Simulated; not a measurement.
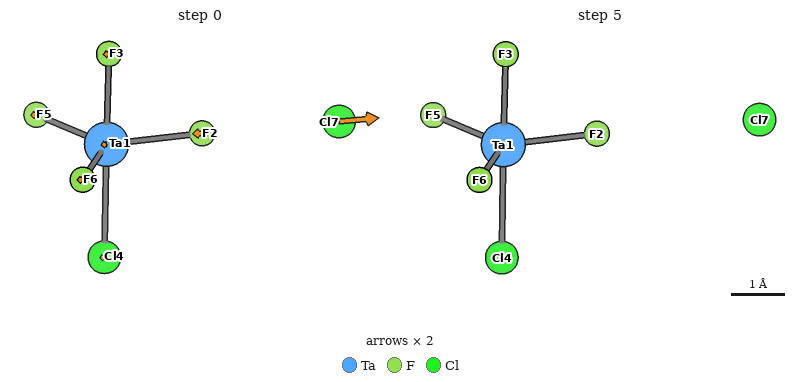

The structure of TaCl2F4 (multiplicity 2) before (left) and after (right) a relaxation, at one scale. The orange arrows give the displacements, magnified 2 times.

The picture is a ball-and-stick view, seen from a free direction.

The run was meant to prepare an end point of a later path (reaction) calculation, from a guessed geometry; whether the relaxed structure still is that end point isn't judged here.

Method: UHF/def2-SVP. Set-up: collinear spin; force threshold 0.03 eV/Å; at most 50 steps.

**Describe what moved and what it gained.**

The energy falls by 1.61 kcal/mol in 5 geometry steps. The largest force component goes from 1.4 to 0.006 eV/Å. The largest move after the best rigid fit is that of Cl7, 0.40 Å. Largest moves by element: Cl 0.40 Å, F 0.10 Å, Ta 0.06 Å. Among the contacts that change: Ta1–F2 1.890 → 1.850 Å.

Limits of the set-up: the start holds two separate molecules, 2.7 Å apart at their closest, whose relative position is a soft coordinate and is computed without a dispersion correction; Hartree-Fock leaves out electron correlation.

Cost: the run behind this (7 atoms in its input) took 34 s (wall time) on 4 threads of Arm Neoverse V2, with a peak memory of 0.47 GiB. The command was `dft run input.yaml --threads 4 --pin off --max-ram 5120MiB --backend cpu --events-out ev --progress --plain --runs-dir out`. The host was shared, so the time is rough. The program was a development build.
